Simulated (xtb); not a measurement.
# triplet C3H8SSi: levels of theory compared

We compute a comparison of 3 runs (GFN2-xTB, GFN0-xTB, GFN1-xTB) of triplet C3H8SSi. 

The results are computed with xtb 6.7.1.

7 further runs of the same task are left out: 7 set aside as unsound or not needed.

## 1. The structure to begin with

C3H8SSi has 13 atoms, charge 0, and is taken as a triplet. SMILES of the parent species: `CC(C)[Si]S`. Geometry: relaxed at PBE0-D4/def2-TZVP. This is one conformer, not always the lowest. That shape belongs to the parent species and isn't relaxed for this state.

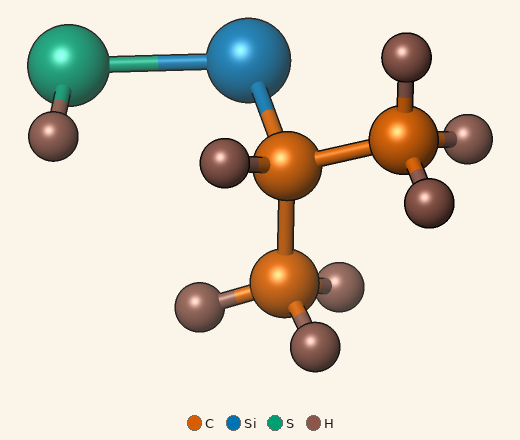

The structure, seen from a chosen angle (carbon orange, silicon blue, sulfur teal, hydrogen brown).

## 2. Energy and gradient at GFN2-xTB (run 1)

Contents of input.xyz:

```xyz
13

C     -1.23520000    -0.32140000     0.19080000
C      0.24970000     0.03540000     0.07720000
C      1.11730000    -1.21860000     0.09850000
Si     0.45910000     0.96760000    -1.58650000
S     -0.03010000     2.95920000    -0.99160000
H     -1.86780000     0.56430000     0.28500000
H     -1.58270000    -0.88420000    -0.68340000
H     -1.41170000    -0.95640000     1.06550000
H      0.52660000     0.68430000     0.91570000
H      2.18350000    -0.98220000     0.04910000
H      0.88880000    -1.87300000    -0.74910000
H      0.94830000    -1.79760000     1.01250000
H     -0.22550000     2.78790000     0.33120000
```

Run with:

```console
$ xtb --gfn 2 --chrg 0 --uhf 2 --grad --parallel 1 -- input.xyz > xtb.out
```

Standard output:

```text
* xtb version 6.7.1
[...]
          :  # basis functions                  40          :
[...]
          :  # electrons                        30          :
[...]
          :  Hamiltonian                  GFN2-xTB          :
[...]
          :  net charge                          0          :
          :  unpaired electrons                  2          :
[...]
   *** convergence criteria satisfied after 13 iterations ***
[...]
         ::                     SUMMARY                     ::
         :::::::::::::::::::::::::::::::::::::::::::::::::::::
         :: total energy             -15.363077009102 Eh    ::
         :: gradient norm              0.043675462241 Eh/a0 ::
         :: HOMO-LUMO gap              2.212796210782 eV    ::
         ::.................................................::
         :: SCC energy               -15.531970513077 Eh    ::
         :: -> isotropic ES            0.011655280321 Eh    ::
         :: -> anisotropic ES          0.001277282361 Eh    ::
         :: -> anisotropic XC          0.004036597398 Eh    ::
         :: -> dispersion             -0.009128249998 Eh    ::
         :: repulsion energy           0.168893503975 Eh    ::
         :: add. restraining           0.000000000000 Eh    ::
         :: total charge               0.000000000000 e     ::
         :::::::::::::::::::::::::::::::::::::::::::::::::::::
[...]
        16        1.0000           -0.2628403              -7.1522 (HOMO)
        17                         -0.1815216              -4.9395 (LUMO)
[...]
     #   Z          covCN         q      C6AA      α(0)
     1   6 C        3.787    -0.103    22.474     6.752
     2   6 C        3.745    -0.069    21.893     6.674
     3   6 C        3.770    -0.107    22.577     6.771
     4  14 Si       1.806     0.340   187.038    29.064
     5  16 S        1.798    -0.415   159.427    21.252
     6   1 H        0.924     0.031     2.574     2.509
     7   1 H        0.924     0.032     2.564     2.504
     8   1 H        0.924     0.032     2.555     2.499
     9   1 H        0.924     0.019     2.756     2.596
    10   1 H        0.924     0.032     2.565     2.504
    11   1 H        0.924     0.026     2.651     2.546
    12   1 H        0.924     0.034     2.525     2.485
    13   1 H        0.922     0.149     1.401     1.851
[...]
          | TOTAL ENERGY              -15.363077009102 Eh   |
          | GRADIENT NORM               0.043675462241 Eh/α |
          | HOMO-LUMO GAP               2.212796210782 eV   |
           -------------------------------------------------
[...]
```

Standard error:

```text
normal termination of xtb
```

Wall time 0.025 s (1 thread of AMD EPYC 9R45 (Zen 5), shared host).

## 3. Energy and gradient at GFN0-xTB (run 2)

Contents of struc.xyz:

```xyz
13

C     -1.23520    -0.32140     0.19080
C      0.24970     0.03540     0.07720
C      1.11730    -1.21860     0.09850
Si     0.45910     0.96760    -1.58650
S     -0.03010     2.95920    -0.99160
H     -1.86780     0.56430     0.28500
H     -1.58270    -0.88420    -0.68340
H     -1.41170    -0.95640     1.06550
H      0.52660     0.68430     0.91570
H      2.18350    -0.98220     0.04910
H      0.88880    -1.87300    -0.74910
H      0.94830    -1.79760     1.01250
H     -0.22550     2.78790     0.33120
```

Run with:

```console
$ xtb struc.xyz -c 0 --uhf 2 --gfn 0 --grad --parallel 1 > out.txt 2> xtb.err
```

Standard output:

```text
* xtb version 6.7.1
[...]
          :  # basis functions                  48          :
[...]
          :  # electrons                        30          :
[...]
 Zeroth order Hamiltonian       ...        0 min,  0.000 sec ( 12.291%)
[...]
         ::                     SUMMARY                     ::
         :::::::::::::::::::::::::::::::::::::::::::::::::::::
         :: total energy             -15.736188428038 Eh    ::
         :: gradient norm              0.031058987792 Eh/a0 ::
         :: HOMO-LUMO gap              1.861340282759 eV    ::
         ::.................................................::
         :: H0 energy                -15.869604998359 Eh    ::
         :: repulsion energy           0.185387349953 Eh    ::
         :: electrostat energy        -0.047889276843 Eh    ::
         :: -> Gsolv                   0.000000000000 Eh    ::
         ::    -> Gsasa                0.000000000000 Eh    ::
         ::    -> Gshift               0.000000000000 Eh    ::
         :: dispersion energy         -0.004081502788 Eh    ::
         :: short-range corr.          0.000000000000 Eh    ::
         :: add. restraining           0.000000000000 Eh    ::
         :: total charge               0.000000000000 e     ::
         :::::::::::::::::::::::::::::::::::::::::::::::::::::
[...]
        16        1.0000           -0.3024044              -8.2288 (HOMO)
        17                         -0.2340014              -6.3675 (LUMO)
[...]
     #   Z          covCN         q      C6AA      α(0)
     1   6 C        3.787    -0.329    30.651     7.981
     2   6 C        3.745    -0.180    26.926     7.490
     3   6 C        3.770    -0.334    30.804     8.005
     4  14 Si       1.806     0.404   212.854    30.272
     5  16 S        1.798    -0.266   149.772    20.635
     6   1 H        0.924     0.091     1.873     2.140
     7   1 H        0.924     0.085     1.929     2.172
     8   1 H        0.924     0.108     1.717     2.049
     9   1 H        0.924     0.084     1.938     2.177
    10   1 H        0.924     0.082     1.963     2.191
    11   1 H        0.924     0.087     1.905     2.159
    12   1 H        0.924     0.108     1.714     2.048
    13   1 H        0.922     0.060     2.199     2.319
[...]
          | TOTAL ENERGY              -15.736188428038 Eh   |
          | GRADIENT NORM               0.031058987792 Eh/α |
          | HOMO-LUMO GAP               1.861340282759 eV   |
           -------------------------------------------------
[...]
```

Standard error:

```text
normal termination of xtb
```

It took 0.021 s on 1 thread of AMD EPYC 9R45 (Zen 5), shared host.

## 4. Energy and gradient at GFN1-xTB (run 3)

Contents of .CHRG:

```
0
```

Contents of .UHF:

```
2
```

Contents of in.coord:

```
$coord angs
    -1.2352000    -0.3214000     0.1908000  C
     0.2497000     0.0354000     0.0772000  C
     1.1173000    -1.2186000     0.0985000  C
     0.4591000     0.9676000    -1.5865000  Si
    -0.0301000     2.9592000    -0.9916000  S
    -1.8678000     0.5643000     0.2850000  H
    -1.5827000    -0.8842000    -0.6834000  H
    -1.4117000    -0.9564000     1.0655000  H
     0.5266000     0.6843000     0.9157000  H
     2.1835000    -0.9822000     0.0491000  H
     0.8888000    -1.8730000    -0.7491000  H
     0.9483000    -1.7976000     1.0125000  H
    -0.2255000     2.7879000     0.3312000  H
$end
```

Run with:

```console
$ xtb --grad --gfn 1 --json --parallel 1 -- in.coord > out.txt
```

Standard output:

```text
* xtb version 6.7.1
[...]
          :  # basis functions                  48          :
[...]
          :  # electrons                        30          :
[...]
          :  Hamiltonian                  GFN1-xTB          :
[...]
          :  net charge                          0          :
          :  unpaired electrons                  2          :
[...]
   *** convergence criteria satisfied after 10 iterations ***
[...]
         ::                     SUMMARY                     ::
         :::::::::::::::::::::::::::::::::::::::::::::::::::::
         :: total energy             -16.065976312325 Eh    ::
         :: gradient norm              0.039019985908 Eh/a0 ::
         :: HOMO-LUMO gap              1.596072332649 eV    ::
         ::.................................................::
         :: SCC energy               -16.227501591801 Eh    ::
         :: -> electrostatic           0.004635579037 Eh    ::
         :: repulsion energy           0.167161641886 Eh    ::
         :: dispersion energy         -0.005636362410 Eh    ::
         :: halogen bond corr.         0.000000000000 Eh    ::
         :: add. restraining           0.000000000000 Eh    ::
         :: total charge               0.000000000000 e     ::
         :::::::::::::::::::::::::::::::::::::::::::::::::::::
[...]
        16        1.0000           -0.2552153              -6.9448 (HOMO)
        17                         -0.1965607              -5.3487 (LUMO)
[...]
     #   Z sym  total        # sym  WBO       # sym  WBO       # sym  WBO
 ---------------------------------------------------------------------------
     1   6 C    3.997 --     2 C    0.985     6 H    0.980     7 H    0.977
                             8 H    0.973
     2   6 C    3.944 --     3 C    0.999     1 C    0.985     9 H    0.941
                             4 Si   0.924
     3   6 C    3.997 --     2 C    0.999    11 H    0.981    10 H    0.981
                            12 H    0.977
     4  14 Si   2.565 --     5 S    1.336     2 C    0.924
     5  16 S    2.384 --     4 Si   1.336    13 H    0.926
     6   1 H    1.016 --     1 C    0.980
     7   1 H    1.033 --     1 C    0.977
     8   1 H    1.006 --     1 C    0.973
     9   1 H    1.015 --     2 C    0.941
    10   1 H    1.018 --     3 C    0.981
[...]
          | TOTAL ENERGY              -16.065976312325 Eh   |
          | GRADIENT NORM               0.039019985908 Eh/α |
          | HOMO-LUMO GAP               1.596072332649 eV   |
           -------------------------------------------------
[...]
```

Standard error:

```text
normal termination of xtb
```

Wall time 0.033 s (1 thread of AMD EPYC 9R45 (Zen 5), shared host).

## 5. All runs side by side

```csv
run,level,energy (Eh),dipole moment (D),HOMO energy (eV),LUMO energy (eV),wall time
1,GFN2-xTB,-15.363077,3.09,-7.15,-4.94,0.025 s
2,GFN0-xTB,-15.736188,1.96,-8.23,-6.37,0.021 s
3,GFN1-xTB,-16.065976,2.08,-6.94,-5.35,0.033 s
```

## 6. Summary of results

```
                          quantity          value
               run 3: total energy   -16.06598 Eh
              run 3: dipole moment         2.08 D
run 3: HOMO energy (partly filled)       -6.94 eV
                run 3: LUMO energy       -5.35 eV
          run 3: dispersion energy  -14.80 kJ/mol
   run 3: largest force on an atom     1.158 eV/Å
```

In words: The dipole moment (its size) runs from 1.96 D (GFN0-xTB) to 3.09 D (GFN2-xTB). Force-field and semi-empirical energies have zeros of their own, so their totals don't compare. All runs together took 0.079 s, the longest 0.033 s.
